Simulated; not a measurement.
# ZnAu (Pm-3m): Grüneisen parameters

Does ZnAu (Pm-3m) expand much on heating, by its phonons?

Calculated with an electronic-structure code; DFT PBEsol, scalar-relativistic, plane waves, PAW; PAW set soft_1.

### Step 1. Starting point

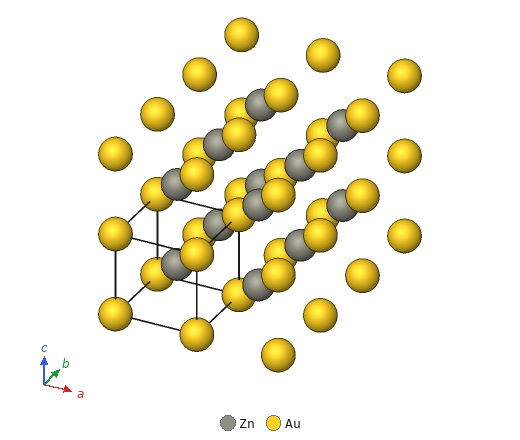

The starting structure, seen from a free direction (zinc grey, gold yellow). 2×3×2 cells are drawn. Some periodic images of atoms are drawn too.

### Step 2. Phonons on a q mesh

The cell comes from relaxations at this level that are not shown. Stability and thermal properties need the whole zone. Linear response on a 4×4×4 q mesh gives force constants as far as a supercell of that size would.

input.yaml

```yaml
crystal:
  lattice:
    - [3.1278066227, 0.0, 0.0]
    - [0.0, 3.1278066227, 0.0]
    - [0.0, 0.0, 3.1278066227]
  atoms:
    - { symbol: Zn, position: [0.5, 0.5, 0.5] }
    - { symbol: Au, position: [0.0, 0.0, 0.0] }
kpoints:
  mp_grid: { grid: [16, 16, 16] }
hamiltonian:
  xc: pbesol
  pseudopotentials: { kind: paw, paw: { folder: soft_1 }, xc_functional: pbe }
scf:
  occupations: { method: methfessel_paxton, width: 0.2 }
output:
  eigenvalues: true
phonons:
  method: dfpt
  qmesh: [4, 4, 4]
  temperatures: { t_max: 1000, t_step: 50 }
  qpath:
    path:
      - [[0.0, 0.0, 0.0], [0.0, 0.5, 0.0], [0.5, 0.5, 0.0], [0.0, 0.0, 0.0], [0.5, 0.5, 0.5], [0.0, 0.5, 0.0]]
      - [[0.5, 0.5, 0.5], [0.5, 0.5, 0.0]]
    npoints: 10
```

The run is started by

```console
$ dft run input.yaml --threads 4 --pin off --max-ram 10240MiB --backend cpu --events-out ev --progress --plain --runs-dir out
```

Numbers of over 12 decimals in the logs are rounded to 6 here.

Output:

```text
Engine: dft, aarch64-unknown-linux-gnu
Pseudopotentials: kind: paw
Pseudopotential: Zn, paw, valence charge 12, recommended cutoff 420 eV (normal), soft_1/Zn.paw
Pseudopotential: Au, paw, valence charge 19, recommended cutoff 420 eV (normal), soft_1/Au.paw
Functional definition: PBEsol
  exchange = pbesol_x
  correlation = pbesol_c
Crystal: 2 atoms, lattice volume = 30.600 Å³
Basis set: ecut = 420 eV, 619 PW (Γ), exchange–correlation on 48×48×48 points (8 copies of the dense FFT grid, shifted against one another)
Bands: 20, of which v1, the nominal top of the filled ones, is band 16 counted from 1 (15 counted from 0)
Symmetry: 48 space group operations
k-points: 165 of 4096
Non-local potential: Zn, projectors of the file, l = 0: 2, l = 1: 2, l = 2: 3, l = 3: 1
Non-local potential: Au, projectors of the file, l = 0: 3, l = 1: 2, l = 2: 2, l = 3: 1
PAW form: soft (Blöchl's): semilocal exchange-correlation on the pseudo side does not see the compensation charge
PAW frozen core: Zn, regenerated for the run's functional, and the local potential with it (the file was generated under x = pbe(κ = 0.804, μ = 0.219515), c = pbe(β = 0.066725))
PAW frozen core: Au, regenerated for the run's functional, and the local potential with it (the file was generated under x = pbe(κ = 0.804, μ = 0.219515), c = pbe(β = 0.066725))
PAW one-centre angular grid: Zn, 590 points (default); XC on 64 Gauss nodes
PAW one-centre angular grid: Au, 590 points (default); XC on 64 Gauss nodes
Initial density: superposition of atomic densities (chi_scale 0.1, normalization cell, long waves kept (reshape's long-wave potential 0.00 eV rms))
Initial wavefunctions: pseudopotential atomic-orbital guess
Functional: x = pbesol(κ = 0.804, μ = 0.123457), c = pbesol(β = 0.046)
SCF iter   1: F=—  HF=-16293.019650 eV  |F-HF|=—  |Δ(HF+E_count)|=         —  Δρ=1.70e-1  dr2=1.13e1  ethr=3.10e-3  ⟨swp⟩=4.9  Hψ=15186  notcnv=0
preconditioner: auto → none  [metal: Δε(μ)=0.030 eV  Ē_g=13.262 eV  σ=0.200 eV  W_gap=0.13  n_scr=6 (ndim 8)  ℏωp=32.2 eV  f_vac=0.000  D(μ)=0.67/eV (n_scr^D=0)  sad-step TF]
SCF iter   2: F=—  HF=-16291.474327 eV  |F-HF|=—  |Δ(HF+E_count)|=    1.55e0  S|Δr|=    0.00e0  Δρ=9.85e-2  dr2=4.74e0  ethr=3.10e-3  ⟨swp⟩=2.1  Hψ=7201  notcnv=0  defer=39
SCF iter   3: F=—  HF=-16290.380198 eV  |F-HF|=—  |Δ(HF+E_count)|=    1.09e0  S|Δr|=    0.00e0  Δρ=4.30e-2  dr2=3.40e-1  ethr=3.10e-3  ⟨swp⟩=3.0  Hψ=6893  notcnv=0  defer=41
SCF iter   4: F=—  HF=-16290.196563 eV  |F-HF|=—  |Δ(HF+E_count)|=   1.84e-1  S|Δr|=    0.00e0  Δρ=1.86e-2  dr2=4.30e-2  ethr=1.10e-3  ⟨swp⟩=2.0  Hψ=7168  notcnv=0  defer=55
SCF iter   5: F=—  HF=-16290.200098 eV  |F-HF|=—  |Δ(HF+E_count)|=   3.53e-3  S|Δr|=    0.00e0  Δρ=3.57e-3  dr2=2.37e-3  ethr=1.39e-4  ⟨swp⟩=2.0  Hψ=5373  notcnv=0  defer=55
SCF iter   6: F=—  HF=-16290.200072 eV  |F-HF|=—  |Δ(HF+E_count)|=   2.61e-5  S|Δr|=    0.00e0  Δρ=3.66e-4  dr2=5.21e-5  ethr=7.63e-6  ⟨swp⟩=2.8  Hψ=5969  notcnv=0  defer=55
SCF iter   7: F=—  HF=-16290.200058 eV  |F-HF|=—  |Δ(HF+E_count)|=   1.42e-5  S|Δr|=    0.00e0  Δρ=5.20e-5  dr2=4.28e-7  ethr=1.68e-7  ⟨swp⟩=2.0  Hψ=4276  notcnv=0  defer=55
SCF iter   8: F=—  HF=-16290.200060 eV  |F-HF|=—  |Δ(HF+E_count)|=   2.28e-6  S|Δr|=    0.00e0  Δρ=7.28e-6  dr2=1.26e-8  ethr=1.38e-9  ⟨swp⟩=2.2  Hψ=4998  notcnv=0  defer=55
SCF iter   9: F=-16290.200060 eV  HF=-16290.200060 eV  |F-HF|=3.64e-12  |Δ(HF+E_count)|=   3.44e-9  S|Δr|=    0.00e0  Δρ=1.33e-7  dr2=4.10e-12  ethr=1.00e-12  ⟨swp⟩=7.3  Hψ=20310  notcnv=0
SCF 1 converged in 9 iterations: F = -16290.200060 eV  dr2 = 4.10e-12
  greatest PAW one-centre occupation: 1.000 electrons in one spin orbital (limit 2), on the Au atom at site 1 (counted from 0), in its partial waves of l = 0
phonons: the bands overlap, so this run is a metal and interpolates without the dipole-dipole term. If the crystal is really an insulator or semiconductor, its LO-TO splitting is missing
NSCF: frozen V_eff on 165 k-points
WARN: eigensolver did not converge (k=88): 1 band(s) unlocked after 20 sweeps at ethr=1.23e-12 eV (storage-precision floor; scheduled 1.00e-12 eV) (lowest unlocked band 19, counted from 0; max residual 2.30e-6 eV among the unlocked bands, 2.30e-6 eV over every band; other slots of this pass that fall short are told together in one closing line; warning suppressed until the next SCF loop or pass starts)
NSCF: frozen V_eff on 405 k-points
DFPT response loops at q = (0, 0, 0) (fractional): preconditioner auto → Kerker (q_TF=auto, 2.734 Å⁻¹) (partly filled bands, converged f_vac=0.000); β = 1.00, the filter's whole step (`scf.mixing.beta` (0.50) is not read by the response loops under this deck's `scf.mixing.preconditioner`; to damp them name `kerker` or `kerker_dos`, under which they read `scf.mixing.beta`, and type it under 1.00, their step now; both keys bind the ground state too); Broyden in place of MSR1
NSCF: frozen V_eff on 2592 k-points
DFPT response loops at q = (0, 0, 0.25) (fractional): mixed as the last ones told, above
NSCF: frozen V_eff on 1458 k-points
DFPT response loops at q = (0, 0, -0.5) (fractional): mixed as the last ones told, above
NSCF: frozen V_eff on 4608 k-points
DFPT response loops at q = (0, 0.25, 0.25) (fractional): mixed as the last ones told, above
NSCF: frozen V_eff on 2592 k-points
DFPT response loops at q = (0, 0.25, -0.5) (fractional): mixed as the last ones told, above
NSCF: frozen V_eff on 1458 k-points
DFPT response loops at q = (0, -0.5, -0.5) (fractional): mixed as the last ones told, above
NSCF: frozen V_eff on 4352 k-points
DFPT response loops at q = (0.25, 0.25, 0.25) (fractional): mixed as the last ones told, above
NSCF: frozen V_eff on 4608 k-points
DFPT response loops at q = (0.25, 0.25, -0.5) (fractional): mixed as the last ones told, above
NSCF: frozen V_eff on 2592 k-points
DFPT response loops at q = (0.25, -0.5, -0.5) (fractional): mixed as the last ones told, above
NSCF: frozen V_eff on 810 k-points
DFPT response loops at q = (-0.5, -0.5, -0.5) (fractional): mixed as the last ones told, above
SCF converged after 9 iterations
Stability not checked: this state was not tested for a lower state beside it, because cold or Methfessel-Paxton smearing, or corrected tetrahedra, fill the levels in a way that the test cannot read (fill_not_monotonic; see scf.lower_state_search)
Free energy (F): -16290.200060 eV
Harris-Foulkes:  -16290.200060 eV  (|F-HF|=3.64e-12)
Internal energy: -16290.200290 eV  (E = F + TS)
E sigma→0 (E₀):  -16290.200117 eV
Entropy (-TS):   0.000230 eV (0.115 meV/atom)
Fermi energy:    17.210389 eV
--- Per-component energies (eV) ---
  E_band       = -163.211987
  E_kinetic    = 725.776286
  E_local      = -3431.303579  (includes V_loc(G=0)·N_el)
  E_nonlocal   = 920.282377
  E_hartree    = 1375.813185
  E_xc         = -292.872726
  E_vxc        = -313.778121  (∫ρ·V_xc dr)
  E_paw        = -11449.038655  (= ΣΔE_a)
  E_vpaw       = -815.816704  (= ΣTr[D̂ρ^β])
  E_aug_tail   = 0.001278  (compensation charges beyond the density's cutoff)
  E_ewald      = -4139.965339
  E_core_change = 1.106883  (= ΣΔE_core)
  E_smearing   = 0.000230  (= −TS)
  E_closure    = -0.000000  (closes the sum)
  Σ components = -16290.200060   (vs F -16290.200060, Δ=0.00e0)
--- Band table (eV; the first three rows and the last of 165) ---
  k-point 0: bands = [... 12 lower, 13.4821, 13.4821, 13.4821, 22.1881, 22.1881, 22.1881, 26.2571, 29.4242]
  k-point 1: bands = [... 12 lower, 13.4253, 13.4253, 13.4756, 21.6144, 22.3240, 22.3240, 26.6305, 29.3444]
  k-point 2: bands = [... 12 lower, 13.2694, 13.2694, 13.4570, 20.3957, 22.7171, 22.7171, 27.1769, 29.1230]
  k-point 164: bands = [... 12 lower, 14.1310, 14.1310, 18.6420, 20.8613, 20.9681, 20.9681, 20.9681, 23.2000]
--- Phonons (Γ-DFPT): 2 representative perturbations + reference (Σ response iterations 7) ---
  ASR residual: 1.413e-4 → 0.000e0 eV/Å²; symmetrization residual: 1.382e-5 eV/Å²
  ASR residual per site (eV/Å²): 2.95e-5 1.41e-4
  Γ frequencies (cm⁻¹): 0.00 0.00 0.00 143.85 143.85 143.85
--- Phonons (arbitrary-q DFPT): 10 irreducible q on the 4×4×4 mesh ---
  q = [0.0000, 0.0000, 0.0000] (star 1, of the zone-centre solve; hermiticity 7.40e-6, symmetrization 2.64e-12): -0.00 0.00 0.00 143.85 143.85 143.85
  q = [0.0000, 0.0000, 0.2500] (star 6, 4 solved perturbations in 4032 linear systems a pass and spin channel, the states on 1296 of 4096 k-point pairs; hermiticity 3.08e-6, symmetrization 1.17e-12): 43.95 43.95 73.88 137.43 137.43 156.91
  q = [0.0000, 0.0000, -0.5000] (star 3, 4 solved perturbations in 2268 linear systems a pass and spin channel, the states on 729 of 4096 k-point pairs; hermiticity 9.00e-14, symmetrization 2.38e-12): 58.84 58.84 101.67 128.40 128.40 168.59
  q = [0.0000, 0.2500, 0.2500] (star 12, 4 solved perturbations in 7056 linear systems a pass and spin channel, the states on 2304 of 4096 k-point pairs; hermiticity 3.17e-6, symmetrization 3.15e-13): 8.23 56.70 79.37 132.82 152.36 161.98
  q = [0.0000, 0.2500, -0.5000] (star 12, 6 solved perturbations on 1296 of 4096 k-point pairs; hermiticity 3.71e-6, symmetrization 6.32e-14): 38.22 60.95 61.80 128.22 159.63 173.00
  q = [0.0000, -0.5000, -0.5000] (star 3, 4 solved perturbations in 2268 linear systems a pass and spin channel, the states on 729 of 4096 k-point pairs; hermiticity 4.09e-6, symmetrization 8.89e-13): 19.23 19.23 65.91 129.23 176.77 176.77
  q = [0.2500, 0.2500, 0.2500] (star 8, 2 solved perturbations on 2176 of 4096 k-point pairs; hermiticity 2.40e-6, symmetrization 8.15e-13): 41.98 41.98 67.40 152.67 152.67 155.96
  q = [0.2500, 0.2500, -0.5000] (star 12, 4 solved perturbations in 7056 linear systems a pass and spin channel, the states on 2304 of 4096 k-point pairs; hermiticity 2.95e-6, symmetrization 1.92e-13): 39.03 53.50 66.60 137.32 158.87 168.27
  q = [0.2500, -0.5000, -0.5000] (star 6, 4 solved perturbations in 4032 linear systems a pass and spin channel, the states on 1296 of 4096 k-point pairs; hermiticity 3.63e-6, symmetrization 4.71e-13): 50.50 50.50 68.76 136.26 164.70 164.70
  q = [-0.5000, -0.5000, -0.5000] (star 1, 2 solved perturbations on 405 of 4096 k-point pairs; hermiticity 1.24e-13, symmetrization 9.37e-13): 85.84 85.84 85.84 148.12 148.12 148.12
  sum rule: each row above includes the acoustic sum rule's correction from the zone centre's row sums; it moved no ω² by more than (0.44 cm⁻¹)²
  mesh force constants: q→R imaginary residual 4.60e-18; ASR residual 1.413e-4 → 0.000e0 eV/Å²; symmetrization residual 2.665e-15 eV/Å²
  interpolated dispersion: 62 rows × 6 modes
  density of states and harmonic sums: on the 20×20×20 q-mesh, interpolated from the force constants of a 4×4×4 supercell (no non-analytic term)
  largest difference from the sums on the solved wave vectors: F 3.90e-3 eV, S 7.78e-6 and C_V 3.88e-6 eV/K
  zero-point energy: 0.038025 eV/cell   skipped modes (ω ≤ 0): 4, of them read as no rigid motion or as one in doubt: 1 (1.500e-3 modes/cell left out, lowest -3.11 cm⁻¹)   left out of the sums: 3.13e-4 of the cell's modes: C_V's classical limit lies that fraction below 3 k_B per atom; for a crystal, a wire or a layer, F and S can be off by more, and a phonons.interpolated_qmesh denser along its periods is the remedy for the sampling
```

Wall time 8.6 min (4 threads of Arm Neoverse V2, shared host); peak memory 3.5 GiB.

In the SCF lines HF is the Harris–Foulkes energy and dr2 the Hartree energy of the density residual, in eV; the loop may stop once dr2 is under the threshold and the program's other checks hold. Hψ counts applications of the Hamiltonian.

This step gave:

| Property | Result |
| --- | --- |
| volume per atom | 15.30 Å³ |
| gap on the k-mesh | 0 eV |
| sum-rule residual before enforcement | 1.41e-4 eV/Å² |
| lowest frequency on the path | -3.107 cm⁻¹ |
| point group | m-3m |
| highest frequency on the path or at a solved wavevector | 176.8 cm⁻¹ |
| mean frequency | 102.3 cm⁻¹ |
| Debye temperature (second moment) | 213 K |
| logarithmic mean frequency | 85.9 cm⁻¹ |
| highest optical mode at the zone centre (no LO-TO term) | 143.8 cm⁻¹ |
| lowest optical zone-centre mode | 143.8 cm⁻¹ |
| lowest mode on the q mesh (acoustic modes at Γ apart) | 8.23 cm⁻¹ |
| zero-point energy per atom | 19.01 meV |
| heat capacity at 300 K | 24.32 J/(mol atoms K) |
| vibrational entropy at 300 K | 47.37 J/(mol atoms K) |
| edges of the widest gap between branches, on path and mesh | 101.7, 128.1 cm⁻¹ |

Frequencies (cm⁻¹) solved at each irreducible wavevector; negative means imaginary. Frequencies by wavevector, by row:

```csv
q in reciprocal lattice units,star,mode 1,mode 2,mode 3,mode 4,mode 5,mode 6
0 0 0,1,0,0,0,143.8,143.8,143.8
0 0 0.25,6,44,44,73.9,137.4,137.4,156.9
0 0 -0.5,3,58.8,58.8,101.7,128.4,128.4,168.6
0 0.25 0.25,12,8.2,56.7,79.4,132.8,152.4,162
0 0.25 -0.5,12,38.2,61,61.8,128.2,159.6,173
0 -0.5 -0.5,3,19.2,19.2,65.9,129.2,176.8,176.8
0.25 0.25 0.25,8,42,42,67.4,152.7,152.7,156
0.25 0.25 -0.5,12,39,53.5,66.6,137.3,158.9,168.3
0.25 -0.5 -0.5,6,50.5,50.5,68.8,136.3,164.7,164.7
-0.5 -0.5 -0.5,1,85.8,85.8,85.8,148.1,148.1,148.1
```

Symmetry leaves 10 wavevectors to solve. The lowest mode among them, the acoustic zeros apart, lies at q = (0, 0.25, 0.25) and is real, 8.2 cm⁻¹.

### Step 3. Relaxing at another volume, volume ratio 0.97

The volume is scaled by 0.97 and held; symmetry leaves nothing to relax, so this is a single point. The modes can then be followed against volume.

input.yaml, the sections that differ from step 2:

```yaml
crystal:
  lattice:
    - [3.0962104562, 0.0, 0.0]
    - [0.0, 3.0962104562, 0.0]
    - [0.0, 0.0, 3.0962104562]
  atoms:
    - { symbol: Zn, position: [0.5, 0.5, 0.5] }
    - { symbol: Au, position: [0.0, 0.0, 0.0] }
output:
  forces: true
  stress: true
  eigenvalues: true
# kpoints, hamiltonian, scf: as in step 2
# phonons: removed
```

Output:

```text
[...]
Crystal: 2 atoms, lattice volume = 29.682 Å³
Basis set: ecut = 420 eV, 587 PW (Γ), exchange–correlation on 48×48×48 points (8 copies of the dense FFT grid, shifted against one another)
Bands: 20, of which v1, the nominal top of the filled ones, is band 16 counted from 1 (15 counted from 0)
Symmetry: 48 space group operations
[...]
k-points: 165 of 4096
[...]
--- Band table (eV; the first three rows and the last of 165) ---
  k-point 0: bands = [... 12 lower, 14.1293, 14.1293, 14.1293, 22.9299, 22.9299, 22.9299, 27.3510, 30.3424]
  k-point 1: bands = [... 12 lower, 14.0685, 14.0685, 14.1220, 22.3639, 23.0714, 23.0714, 27.7152, 30.2520]
  k-point 2: bands = [... 12 lower, 13.9016, 13.9016, 14.1011, 21.1438, 23.4804, 23.4804, 28.2426, 30.0031]
  k-point 164: bands = [... 12 lower, 14.8003, 14.8003, 19.4267, 21.7059, 21.7059, 21.7059, 21.7596, 24.0592]
[key lines of the parts left out:]
SCF converged after 8 iterations
Free energy (F): -16290.186960 eV
Fermi energy:    17.922862 eV
P = ⅓ Tr σ = 4.7221 GPa (47.221 kbar)
```

It took 1.5 s on 4 threads; peak memory 0.38 GiB; 5.4 s of CPU time.

This step gave:

| Property | Result |
| --- | --- |
| pressure | 4.722 GPa |
| volume per atom | 14.84 Å³ |

The run ends at a pressure of 4.72 GPa.

### Step 4. Phonons at the other volume, volume ratio 0.97

The phonons are repeated at this volume on the same k and q meshes.

input.yaml: that of step 3 with these lines changed.

```diff
@@ -16,4 +16,11 @@
 output:
-  forces: true
-  stress: true
   eigenvalues: true
+phonons:
+  method: dfpt
+  qmesh: [4, 4, 4]
+  temperatures: { t_max: 1000, t_step: 50 }
+  qpath:
+    path:
+      - [[0.0, 0.0, 0.0], [0.0, 0.5, 0.0], [0.5, 0.5, 0.0], [0.0, 0.0, 0.0], [0.5, 0.5, 0.5], [0.0, 0.5, 0.0]]
+      - [[0.5, 0.5, 0.5], [0.5, 0.5, 0.0]]
+    npoints: 10
```

Output:

```text
[...]
Crystal: 2 atoms, lattice volume = 29.682 Å³
Basis set: ecut = 420 eV, 587 PW (Γ), exchange–correlation on 48×48×48 points (8 copies of the dense FFT grid, shifted against one another)
Bands: 20, of which v1, the nominal top of the filled ones, is band 16 counted from 1 (15 counted from 0)
Symmetry: 48 space group operations
k-points: 165 of 4096
[...]
SCF iter   1: F=—  HF=-16292.987784 eV  |F-HF|=—  |Δ(HF+E_count)|=         —  Δρ=1.72e-1  dr2=1.11e1  ethr=3.10e-3  ⟨swp⟩=4.9  Hψ=15241  notcnv=0
[...]
SCF iter   9: F=-16290.186960 eV  HF=-16290.186960 eV  |F-HF|=3.64e-12  |Δ(HF+E_count)|=   2.82e-9  S|Δr|=    0.00e0  Δρ=2.08e-7  dr2=6.73e-12  ethr=1.00e-12  ⟨swp⟩=7.4  Hψ=20391  notcnv=0
SCF 1 converged in 9 iterations: F = -16290.186960 eV  dr2 = 6.73e-12
[...]
NSCF: frozen V_eff on 165 k-points
[...]
SCF converged after 9 iterations
[...]
Free energy (F): -16290.186960 eV
[...]
Internal energy: -16290.187468 eV  (E = F + TS)
E sigma→0 (E₀):  -16290.187087 eV
Entropy (-TS):   0.000508 eV (0.254 meV/atom)
Fermi energy:    17.922833 eV
[...]
--- Band table (eV; the first three rows and the last of 165) ---
  k-point 0: bands = [... 12 lower, 14.1292, 14.1292, 14.1292, 22.9299, 22.9299, 22.9299, 27.3510, 30.3424]
  k-point 1: bands = [... 12 lower, 14.0684, 14.0684, 14.1219, 22.3639, 23.0714, 23.0714, 27.7152, 30.2520]
  k-point 2: bands = [... 12 lower, 13.9015, 13.9015, 14.1010, 21.1438, 23.4804, 23.4804, 28.2425, 30.0031]
  k-point 164: bands = [... 12 lower, 14.8002, 14.8002, 19.4267, 21.7058, 21.7058, 21.7058, 21.7596, 24.0591]
[...]
ASR residual: 1.512e-4 → 0.000e0 eV/Å²; symmetrization residual: 1.226e-5 eV/Å²
  ASR residual per site (eV/Å²): 1.43e-4 1.51e-4
  Γ frequencies (cm⁻¹): 0.00 0.00 0.00 157.61 157.61 157.61
--- Phonons (arbitrary-q DFPT): 10 irreducible q on the 4×4×4 mesh ---
[...]
interpolated dispersion: 62 rows × 6 modes
[...]
zero-point energy: 0.041575 eV/cell   skipped modes (ω ≤ 0): 3   left out of the sums: 6.25e-5 of the cell's modes: C_V's classical limit lies that fraction below 3 k_B per atom; for a crystal, a wire or a layer, F and S can be off by more, and a phonons.interpolated_qmesh denser along its periods is the remedy for the sampling
```

Run time: 8.5 min. Hardware: 4 threads; peak memory 3.4 GiB.

Numbers from this step:

```yaml
sum_rule_residual_before_enforcement: 1.51e-4 eV/Å²
lowest_frequency_on_the_path: 0 cm⁻¹
highest_frequency_on_the_path_or_at_a_solved_wavevector: 191.5 cm⁻¹
mean_frequency: 111.8 cm⁻¹
debye_temperature_second_moment: 232 K
logarithmic_mean_frequency: 94.8 cm⁻¹
highest_optical_mode_at_the_zone_centre_no_lo_to_term: 157.6 cm⁻¹
lowest_optical_zone_centre_mode: 157.6 cm⁻¹
lowest_mode_on_the_q_mesh_acoustic_modes_at_gamma_apart: 11.75 cm⁻¹
zero_point_energy_per_atom: 20.79 meV
heat_capacity_at_300_k: 24.22 J/(mol atoms K)
vibrational_entropy_at_300_k: 44.98 J/(mol atoms K)
edges_of_the_widest_gap_between_branches_on_path_and_mesh: 111, 140 cm⁻¹
```

Frequencies (cm⁻¹) solved at each irreducible wavevector; negative means imaginary. Frequencies by wavevector, by row:

```csv
q in reciprocal lattice units,star,mode 1,mode 2,mode 3,mode 4,mode 5,mode 6
0 0 0,1,0,0,0,157.6,157.6,157.6
0 0 0.25,6,48.6,48.6,80.3,150.4,150.4,169.7
0 0 -0.5,3,66.2,66.2,111,140.5,140.5,180.7
0 0.25 0.25,12,11.8,62.5,87.3,145.2,164.3,176
0 0.25 -0.5,12,42.9,66.9,69,140,173.4,186.4
0 -0.5 -0.5,3,23,23,73,140.9,191.5,191.5
0.25 0.25 0.25,8,48.1,48.1,73.8,165.9,165.9,168.6
0.25 0.25 -0.5,12,43.8,59.7,75,149.4,172.5,181.8
0.25 -0.5 -0.5,6,57.4,57.4,76.9,148.1,178.6,178.6
-0.5 -0.5 -0.5,1,95.4,95.4,95.4,160.4,160.4,160.4
```

The highest optical mode at the zone centre (no LO-TO term) is 157.6 cm⁻¹, +13.8 cm⁻¹ against the base run.

[end of part 1 of 2]

[Logs are printed without paths, hosts, clocks, repeated set-up lines and the standing remarks that a program may print on its own settings, such as how far it seeks lower states.]

[Hosts, paths, dates, database ids (printed as entryN), source tags and the programs' standing remarks are cut or masked in the printed files.]
